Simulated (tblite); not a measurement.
**Geometry relaxation of C7H17NSi (part 1 of 3)**

The run: geometry relaxation of C7H17NSi. Method and program: GFN2-xTB geometry optimisation, gas phase (tblite 0.8.0).

It belongs to a series of runs on one base structure; here: H on C replaced by allyl.

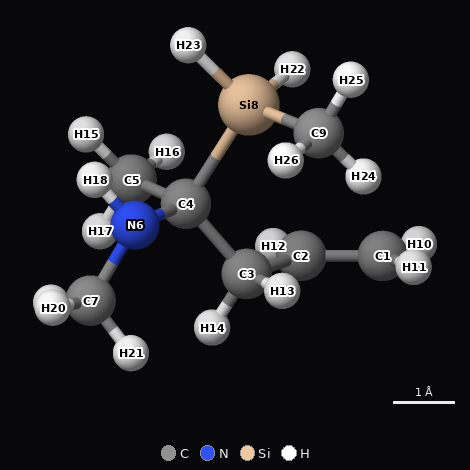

**Figure 1.** The structure as given in the input (ball-and-stick view, seen at a tilt; atoms are numbered from 1 in the order of the input). Bond lengths as drawn: C–C 1.35 to 1.58 Å, C–H 1.07 to 1.11 Å, C–N 1.45 to 1.50 Å, C–Si 1.85 to 2.04 Å, H–N 1.02 Å and H–Si 1.48 to 1.49 Å.

The input:
```
{"job": {"kind": "relax", "xc": "GFN2-xTB", "basis": "xTB"}, "charge": 0, "multiplicity": 1}
C      3.150200     0.075700     0.192100
C      2.100900    -0.669200    -0.210100
C      0.790500    -0.737400     0.523700
C     -0.476600    -0.284800    -0.311700
C     -0.634200    -1.108600    -1.602900
N     -1.739700    -0.344800     0.492200
C     -2.020500    -1.621500     1.123700
Si    -0.320600     1.691700    -0.792400
C     -0.038900     2.698400     0.729700
H      4.072200     0.067700    -0.355200
H      3.083400     0.714700     1.068100
H      2.221600    -1.311700    -1.074300
H      0.831200    -0.150100     1.460300
H      0.664400    -1.781400     0.825000
H     -1.565900    -0.844600    -2.132700
H      0.183600    -0.913900    -2.300000
H     -0.647900    -2.180200    -1.405600
H     -2.525400    -0.105200    -0.107500
H     -2.064900    -2.442200     0.412100
H     -2.994400    -1.566000     1.622300
H     -1.299100    -1.856300     1.914700
H      0.776700     1.859300    -1.776500
H     -1.600500     2.077100    -1.444200
H      0.894000     2.430100     1.212400
H     -0.003800     3.772200     0.488000
H     -0.857200     2.553500     1.462100
```

The first line tells a small driver script what to run in tblite; the rest is the geometry in Å.

Hardware: 1 CPU thread, shared host.

Command:
```bash
OMP_NUM_THREADS=1 python <driver script> task.json out
```

The program's output:
```
step      E/eV     max force
  0    -768.61517    1.993
  1    -768.72645    1.496
  2    -768.77683    0.666
  3    -768.80630    0.456
  4    -768.83396    0.326
  5    -768.84700    0.262
  6    -768.86092    0.286
  7    -768.86902    0.240
  8    -768.87555    0.179
  9    -768.87927    0.095
 10    -768.88185    0.090
 11    -768.88404    0.095
 12    -768.88612    0.098
 13    -768.88784    0.081
 14    -768.88920    0.079
 15    -768.89034    0.067
 16    -768.89142    0.075
 17    -768.89245    0.080
 18    -768.89339    0.064
 19    -768.89427    0.058
 20    -768.89509    0.061
 21    -768.89579    0.055
 22    -768.89636    0.048
 23    -768.89686    0.043
 24    -768.89742    0.056
 25    -768.89813    0.067
 26    -768.89901    0.069
 27    -768.89995    0.072
 28    -768.90090    0.079
 29    -768.90185    0.080
 30    -768.90285    0.079
 31    -768.90397    0.082
 32    -768.90510    0.076
 33    -768.90605    0.067
 34    -768.90675    0.051
 35    -768.90732    0.058
 36    -768.90786    0.057
 37    -768.90840    0.068
 38    -768.90896    0.058
 39    -768.90957    0.071
 40    -768.91022    0.071
 41    -768.91084    0.057
 42    -768.91138    0.061
 43    -768.91181    0.041
 44    -768.91215    0.040
 45    -768.91241    0.037
 46    -768.91260    0.028
 47    -768.91276    0.027
 48    -768.91291    0.026
 49    -768.91308    0.037
 50    -768.91330    0.039
 51    -768.91352    0.030
 52    -768.91370    0.023
 53    -768.91384    0.024
 54    -768.91398    0.028
 55    -768.91415    0.028
 56    -768.91437    0.027
 57    -768.91462    0.031
 58    -768.91489    0.044
 59    -768.91515    0.042
 60    -768.91539    0.028
 61    -768.91562    0.025
 62    -768.91582    0.031
 63    -768.91600    0.040
 64    -768.91615    0.034
 65    -768.91629    0.021
 66    -768.91643    0.021
 67    -768.91656    0.021
 68    -768.91668    0.026
 69    -768.91681    0.024
 70    -768.91695    0.027
 71    -768.91713    0.031
 72    -768.91730    0.024
 73    -768.91744    0.022
 74    -768.91754    0.019
 75    -768.91764    0.025
 76    -768.91773    0.025
 77    -768.91784    0.020
 78    -768.91794    0.021
 79    -768.91805    0.020
 80    -768.91818    0.028
 81    -768.91832    0.027
 82    -768.91846    0.021
 83    -768.91858    0.022
 84    -768.91867    0.023
 85    -768.91876    0.022
 86    -768.91885    0.019
 87    -768.91893    0.023
 88    -768.91903    0.024
 89    -768.91913    0.027
 90    -768.91922    0.022
 91    -768.91928    0.017
 92    -768.91934    0.017
 93    -768.91940    0.015
 94    -768.91946    0.016
 95    -768.91951    0.013
 96    -768.91955    0.014
 97    -768.91959    0.012
 98    -768.91963    0.017
 99    -768.91967    0.014
100    -768.91971    0.012
101    -768.91975    0.013
102    -768.91979    0.015
103    -768.91985    0.014
104    -768.91991    0.021
105    -768.91997    0.023
106    -768.92004    0.019
107    -768.92011    0.018
108    -768.92018    0.015
109    -768.92022    0.013
110    -768.92025    0.015
111    -768.92029    0.019
112    -768.92035    0.020
113    -768.92041    0.016
114    -768.92047    0.013
115    -768.92051    0.013
116    -768.92055    0.016
117    -768.92060    0.017
118    -768.92065    0.014
119    -768.92069    0.013
120    -768.92073    0.014
121    -768.92077    0.015
122    -768.92081    0.012
123    -768.92085    0.010
124    -768.92088    0.011
125    -768.92090    0.010
126    -768.92092    0.008
```

Trajectory as extended XYZ (Å, eV, eV/Å), 19 of the 127 frames kept, from step=0 to step=126:
```
26
Properties=species:S:1:pos:R:3:forces:R:3 step=0 energy=-768.61517
C     3.1502    0.0757    0.1921   -1.4690  -0.6790  -0.2560
C     2.1009   -0.6692   -0.2101    0.8350   0.9970   0.6350
C     0.7905   -0.7374    0.5237   -0.7200   0.2020  -0.1710
C    -0.4766   -0.2848   -0.3117   -0.0040   1.0260  -0.1160
C    -0.6342   -1.1086   -1.6029    0.0810   0.1330  -0.1910
N    -1.7397   -0.3448    0.4922    1.0810  -0.0230   0.1420
C    -2.0205   -1.6215    1.1237   -0.2900   0.1070   0.3940
Si   -0.3206    1.6917   -0.7924   -0.2900  -1.8120  -0.7770
C    -0.0389    2.6984    0.7297   -0.3690   0.8300   1.0360
H     4.0722    0.0677   -0.3552    0.1360   0.0310   0.0360
H     3.0834    0.7147    1.0681    0.0730  -0.1810  -0.2820
H     2.2216   -1.3117   -1.0743   -0.1450   0.0830   0.0670
H     0.8312   -0.1501    1.4603   -0.0230  -0.0930  -0.5220
H     0.6644   -1.7814    0.8250   -0.1340  -0.0860  -0.0970
H    -1.5659   -0.8446   -2.1327    0.3330  -0.0460   0.3440
H     0.1836   -0.9139   -2.3000   -0.0550   0.0240   0.1610
H    -0.6479   -2.1802   -1.4056   -0.0190  -0.0110   0.0650
H    -2.5254   -0.1052   -0.1075    0.2400   0.0020  -0.0380
H    -2.0649   -2.4422    0.4121    0.0620  -0.3690  -0.1150
H    -2.9944   -1.5660    1.6223    0.0400   0.1060  -0.1310
H    -1.2991   -1.8563    1.9147    0.0370   0.1540  -0.2970
H     0.7767    1.8593   -1.7765   -0.1690  -0.0400   0.1650
H    -1.6005    2.0771   -1.4442    0.2250  -0.0780   0.1040
H     0.8940    2.4301    1.2124    0.0090   0.0820   0.0690
H    -0.0038    3.7722    0.4880    0.0250  -0.4410   0.1560
H    -0.8572    2.5535    1.4621    0.5110   0.0830  -0.3810
26
Properties=species:S:1:pos:R:3:forces:R:3 step=7 energy=-768.86902
C     3.1036    0.0763    0.1862    0.0750   0.0720   0.0350
C     2.0677   -0.6392   -0.2087    0.0100  -0.0790  -0.0290
C     0.7544   -0.7256    0.4958   -0.0060   0.0180   0.0350
C    -0.4635   -0.2695   -0.3265    0.0310   0.2290  -0.0640
C    -0.6126   -1.1031   -1.6025   -0.0040  -0.0050   0.0070
N    -1.6735   -0.3456    0.5086   -0.0090   0.0200  -0.0960
C    -2.0098   -1.6187    1.1214    0.0600  -0.0160   0.0130
Si   -0.3266    1.6088   -0.7838    0.0040  -0.0630  -0.0010
C    -0.0451    2.6855    0.7394    0.0280   0.0520   0.1560
H     4.0456    0.0577   -0.3371   -0.0310  -0.0150  -0.0390
H     3.0778    0.7112    1.0555   -0.0980   0.0290   0.0370
H     2.1818   -1.2886   -1.0645   -0.0570   0.0090  -0.1270
H     0.7997   -0.1323    1.4081   -0.0750   0.0290   0.0790
H     0.6139   -1.7722    0.7786   -0.0190  -0.0820   0.0060
H    -1.5450   -0.8376   -2.0992    0.0030  -0.0010  -0.0530
H     0.2027   -0.9065   -2.2930    0.0000  -0.0250   0.0120
H    -0.6387   -2.1683   -1.3812    0.0590  -0.0720  -0.0120
H    -2.4522   -0.0854   -0.0884   -0.0490   0.1210   0.0270
H    -2.0565   -2.4662    0.4229    0.0220   0.0180  -0.0210
H    -2.9874   -1.5253    1.5940    0.0250   0.0490   0.0080
H    -1.2805   -1.8455    1.8947    0.0240  -0.0520   0.0890
H     0.7510    1.8295   -1.7513    0.1020  -0.0680  -0.0530
H    -1.5726    2.0407   -1.4326   -0.0820  -0.0770  -0.0120
H     0.8908    2.4463    1.2281    0.0820  -0.0500   0.0480
H    -0.0068    3.7384    0.4841   -0.0290   0.0140  -0.1150
H    -0.8391    2.5578    1.4646   -0.0670  -0.0540   0.0710
26
Properties=species:S:1:pos:R:3:forces:R:3 step=14 energy=-768.88920
C     3.0918    0.0785    0.1844    0.0050   0.0380   0.0210
C     2.0590   -0.6426   -0.2087   -0.0090   0.0370  -0.0690
C     0.7463   -0.7247    0.4954    0.0150  -0.0260   0.0220
C    -0.4589   -0.2597   -0.3373   -0.0070   0.0170   0.0190
C    -0.6039   -1.1044   -1.6059    0.0010  -0.0200  -0.0280
N    -1.6613   -0.3341    0.5035   -0.0110  -0.0010   0.0230
C    -1.9943   -1.6076    1.1191   -0.0200  -0.0030   0.0290
Si   -0.3162    1.6090   -0.7834    0.0060  -0.0350   0.0000
C    -0.0424    2.6767    0.7556    0.0000   0.0050  -0.0080
H     4.0322    0.0640   -0.3414   -0.0250   0.0290  -0.0070
H     3.0454    0.7103    1.0551    0.0050   0.0080   0.0470
H     2.1563   -1.2662   -1.0861   -0.0130  -0.0390  -0.0420
H     0.7739   -0.1370    1.4134    0.0070   0.0080   0.0250
H     0.5983   -1.7730    0.7693   -0.0130  -0.0660   0.0090
H    -1.5335   -0.8463   -2.1104   -0.0220  -0.0160  -0.0320
H     0.2116   -0.9133   -2.2959    0.0330   0.0190  -0.0180
H    -0.6181   -2.1692   -1.3791    0.0080  -0.0450   0.0060
H    -2.4510   -0.0463   -0.0666    0.0020   0.0240   0.0220
H    -2.0422   -2.4575    0.4230    0.0000   0.0450  -0.0210
H    -2.9703   -1.5032    1.5907   -0.0330  -0.0020   0.0050
H    -1.2766   -1.8480    1.9026    0.0340   0.0500  -0.0070
H     0.7719    1.7983   -1.7532    0.0030   0.0030   0.0130
H    -1.5830    2.0014   -1.4277    0.0320  -0.0110   0.0060
H     0.8982    2.4463    1.2462   -0.0120   0.0040  -0.0240
H    -0.0159    3.7231    0.4673   -0.0020  -0.0010   0.0460
H    -0.8382    2.5479    1.4835    0.0160  -0.0200  -0.0370
26
Properties=species:S:1:pos:R:3:forces:R:3 step=21 energy=-768.89579
C     3.0753    0.0898    0.1831    0.0080  -0.0020   0.0130
C     2.0492   -0.6376   -0.2184    0.0080  -0.0020   0.0080
C     0.7426   -0.7384    0.4957    0.0110  -0.0090   0.0000
C    -0.4609   -0.2673   -0.3376   -0.0100   0.0220   0.0190
C    -0.5998   -1.1134   -1.6095   -0.0070  -0.0120  -0.0050
N    -1.6590   -0.3211    0.5094   -0.0050   0.0050   0.0180
C    -1.9955   -1.5926    1.1253   -0.0070   0.0040  -0.0060
Si   -0.3038    1.5977   -0.7833    0.0040   0.0470  -0.0150
C    -0.0397    2.6719    0.7544   -0.0060  -0.0100   0.0030
H     4.0135    0.0943   -0.3466   -0.0180   0.0320  -0.0130
H     3.0299    0.7029    1.0690   -0.0160  -0.0160  -0.0110
H     2.1421   -1.2540   -1.1035    0.0200   0.0290   0.0070
H     0.7720   -0.1536    1.4169   -0.0030  -0.0160  -0.0070
H     0.5985   -1.7898    0.7657    0.0060  -0.0160  -0.0230
H    -1.5262   -0.8668   -2.1265   -0.0300   0.0040   0.0310
H     0.2180   -0.9114   -2.2951    0.0170   0.0070   0.0080
H    -0.6024   -2.1794   -1.3855    0.0010  -0.0280   0.0080
H    -2.4529   -0.0147   -0.0440    0.0120   0.0060  -0.0240
H    -2.0375   -2.4323    0.4172   -0.0070  -0.0150   0.0330
H    -2.9741   -1.4984    1.5965    0.0330   0.0160  -0.0030
H    -1.2675   -1.8246    1.9030   -0.0420  -0.0080  -0.0100
H     0.7877    1.7864   -1.7488   -0.0020   0.0050   0.0070
H    -1.5734    1.9805   -1.4262    0.0270   0.0130  -0.0150
H     0.9030    2.4448    1.2430   -0.0260   0.0090  -0.0100
H    -0.0229    3.7235    0.4813   -0.0080  -0.0540   0.0080
H    -0.8371    2.5263    1.4778    0.0380  -0.0110  -0.0210
26
Properties=species:S:1:pos:R:3:forces:R:3 step=28 energy=-768.90090
C     3.0632    0.1035    0.1875   -0.0270   0.0400  -0.0250
C     2.0466   -0.6315   -0.2240    0.0120  -0.0020   0.0150
C     0.7429   -0.7572    0.4929    0.0240   0.0010  -0.0150
C    -0.4588   -0.2708   -0.3355    0.0020  -0.0350   0.0110
C    -0.6016   -1.1240   -1.6028    0.0010   0.0040  -0.0010
N    -1.6557   -0.3070    0.5131    0.0090  -0.0520  -0.0040
C    -2.0018   -1.5763    1.1291   -0.0090  -0.0030   0.0290
Si   -0.2888    1.5913   -0.7936    0.0170   0.0250   0.0100
C    -0.0365    2.6549    0.7509   -0.0030   0.0110   0.0330
H     3.9883    0.1515   -0.3631    0.0020   0.0070   0.0520
H     3.0073    0.6927    1.0890    0.0260  -0.0040  -0.0240
H     2.1484   -1.2259   -1.1233   -0.0160   0.0300   0.0150
H     0.7705   -0.1854    1.4228    0.0040  -0.0530  -0.0120
H     0.6019   -1.8161    0.7392   -0.0010   0.0410  -0.0050
H    -1.5361   -0.8864   -2.1107    0.0260   0.0010  -0.0050
H     0.2183   -0.9080   -2.2824   -0.0540  -0.0210  -0.0530
H    -0.5899   -2.1926   -1.3842   -0.0070   0.0320   0.0300
H    -2.4432    0.0130   -0.0426   -0.0020  -0.0380   0.0110
H    -2.0453   -2.4241    0.4298   -0.0280   0.0450   0.0040
H    -2.9770   -1.4755    1.6045   -0.0060   0.0180  -0.0270
H    -1.2782   -1.8120    1.9092    0.0050   0.0110   0.0030
H     0.8100    1.7859   -1.7475    0.0130  -0.0110  -0.0110
H    -1.5486    1.9848   -1.4484    0.0150  -0.0010  -0.0150
H     0.9092    2.4410    1.2378    0.0050  -0.0140  -0.0100
H    -0.0374    3.7091    0.4919   -0.0130  -0.0210  -0.0130
H    -0.8289    2.4877    1.4737    0.0050  -0.0110   0.0040
26
Properties=species:S:1:pos:R:3:forces:R:3 step=35 energy=-768.90732
C     3.0448    0.1410    0.1881    0.0100  -0.0220   0.0270
C     2.0476   -0.6159   -0.2305    0.0010   0.0290  -0.0010
C     0.7483   -0.7813    0.4853    0.0120   0.0030  -0.0020
C    -0.4504   -0.2752   -0.3362    0.0050  -0.0580  -0.0050
C    -0.6059   -1.1347   -1.5981   -0.0200   0.0030  -0.0020
N    -1.6448   -0.2971    0.5169   -0.0020  -0.0090  -0.0270
C    -2.0116   -1.5554    1.1428   -0.0010   0.0120  -0.0040
Si   -0.2616    1.5836   -0.8040    0.0050  -0.0440   0.0040
C    -0.0327    2.6286    0.7539    0.0040   0.0080   0.0020
H     3.9662    0.2316   -0.3619    0.0070  -0.0090   0.0060
H     2.9875    0.6917    1.1123   -0.0060   0.0370   0.0030
H     2.1504   -1.1764   -1.1505    0.0000   0.0130   0.0050
H     0.7723   -0.2463    1.4358   -0.0020   0.0200  -0.0100
H     0.6072   -1.8468    0.6990    0.0190   0.0130  -0.0240
H    -1.5503   -0.9084   -2.0916   -0.0130  -0.0130   0.0060
H     0.1934   -0.9183   -2.3025   -0.0260  -0.0290   0.0100
H    -0.5799   -2.1998   -1.3630   -0.0200   0.0300  -0.0300
H    -2.4314    0.0230   -0.0389   -0.0070   0.0120  -0.0170
H    -2.0738   -2.4042    0.4474    0.0070   0.0070   0.0050
H    -2.9887   -1.4306    1.6086    0.0130   0.0080   0.0180
H    -1.2932   -1.7962    1.9260   -0.0070  -0.0090  -0.0060
H     0.8460    1.7764   -1.7484    0.0190  -0.0180   0.0070
H    -1.5019    1.9897   -1.4862   -0.0110  -0.0120  -0.0030
H     0.9216    2.4307    1.2292    0.0150   0.0060   0.0070
H    -0.0642    3.6827    0.5018    0.0030   0.0290   0.0230
H    -0.8157    2.4303    1.4781   -0.0050  -0.0080   0.0080
26
Properties=species:S:1:pos:R:3:forces:R:3 step=42 energy=-768.91138
C     3.0401    0.1663    0.2025   -0.0130   0.0220  -0.0150
C     2.0511   -0.5912   -0.2333   -0.0040   0.0070  -0.0120
C     0.7536   -0.7933    0.4741   -0.0160   0.0030  -0.0030
C    -0.4476   -0.2875   -0.3425    0.0040   0.0010  -0.0280
C    -0.6225   -1.1482   -1.6009   -0.0080  -0.0130   0.0000
N    -1.6408   -0.2928    0.5107    0.0140   0.0570   0.0180
C    -2.0203   -1.5386    1.1515    0.0150   0.0120  -0.0180
Si   -0.2399    1.5707   -0.8068   -0.0020  -0.0080  -0.0130
C    -0.0270    2.6135    0.7573    0.0070  -0.0140  -0.0070
H     3.9582    0.2771   -0.3484    0.0270  -0.0020   0.0070
H     2.9728    0.7129    1.1283    0.0030  -0.0080   0.0290
H     2.1562   -1.1292   -1.1654    0.0380  -0.0120  -0.0170
H     0.7682   -0.2763    1.4342   -0.0210   0.0140   0.0090
H     0.6308   -1.8654    0.6610    0.0010  -0.0060   0.0170
H    -1.5768   -0.9259   -2.0768    0.0020   0.0090  -0.0030
H     0.1637   -0.9397   -2.3216   -0.0070   0.0070   0.0060
H    -0.5932   -2.2121   -1.3657   -0.0210  -0.0120   0.0000
H    -2.4226    0.0339   -0.0487   -0.0090  -0.0130   0.0080
H    -2.0944   -2.3896    0.4617   -0.0290  -0.0350   0.0000
H    -2.9913   -1.3933    1.6237   -0.0010  -0.0150   0.0030
H    -1.3021   -1.7864    1.9323    0.0230   0.0140  -0.0070
H     0.8812    1.7514   -1.7380    0.0080  -0.0040   0.0110
H    -1.4689    1.9772   -1.5089   -0.0130   0.0020   0.0020
H     0.9339    2.4304    1.2253    0.0160  -0.0040   0.0130
H    -0.0815    3.6716    0.5257   -0.0070   0.0070  -0.0190
H    -0.8019    2.3870    1.4819   -0.0070  -0.0080   0.0180
26
Properties=species:S:1:pos:R:3:forces:R:3 step=49 energy=-768.91308
C     3.0402    0.1777    0.2070    0.0020  -0.0110   0.0130
C     2.0546   -0.5808   -0.2361    0.0030  -0.0150   0.0110
C     0.7549   -0.7931    0.4675   -0.0120   0.0070  -0.0090
C    -0.4487   -0.2916   -0.3480   -0.0050   0.0170  -0.0200
C    -0.6334   -1.1540   -1.6028    0.0000  -0.0030  -0.0100
N    -1.6400   -0.2893    0.5084   -0.0040   0.0110   0.0050
C    -2.0194   -1.5333    1.1514   -0.0030  -0.0140   0.0110
Si   -0.2359    1.5661   -0.8089   -0.0010   0.0090  -0.0060
C    -0.0242    2.6065    0.7587   -0.0010  -0.0120  -0.0100
H     3.9645    0.2859   -0.3354   -0.0020   0.0100   0.0060
H     2.9702    0.7168    1.1373   -0.0050   0.0000   0.0130
H     2.1726   -1.1172   -1.1685   -0.0060   0.0000  -0.0010
H     0.7585   -0.2760    1.4282    0.0140   0.0070  -0.0040
H     0.6397   -1.8662    0.6555    0.0030   0.0010  -0.0010
H    -1.5881   -0.9258   -2.0753   -0.0020   0.0090  -0.0050
H     0.1505   -0.9485   -2.3260    0.0110  -0.0050  -0.0070
H    -0.6107   -2.2182   -1.3682   -0.0100  -0.0050   0.0090
H    -2.4235    0.0328   -0.0512   -0.0020   0.0070  -0.0020
H    -2.1076   -2.3883    0.4678    0.0100  -0.0130  -0.0250
H    -2.9862   -1.3869    1.6305   -0.0170   0.0140   0.0300
H    -1.2951   -1.7802    1.9259    0.0280  -0.0100   0.0100
H     0.8942    1.7420   -1.7305   -0.0100   0.0050   0.0020
H    -1.4644    1.9744   -1.5126    0.0110   0.0040   0.0060
H     0.9391    2.4308    1.2259    0.0020  -0.0040  -0.0090
H    -0.0875    3.6646    0.5268   -0.0020  -0.0060  -0.0070
H    -0.7955    2.3743    1.4859   -0.0020  -0.0050   0.0020
```

Cost: the GFN2-xTB geometry optimisation behind this (26 atoms in its input) took 1.3 s on one thread of Arm Neoverse V1, with a peak memory of 0.18 GiB. The machine was shared, so the time is rough.
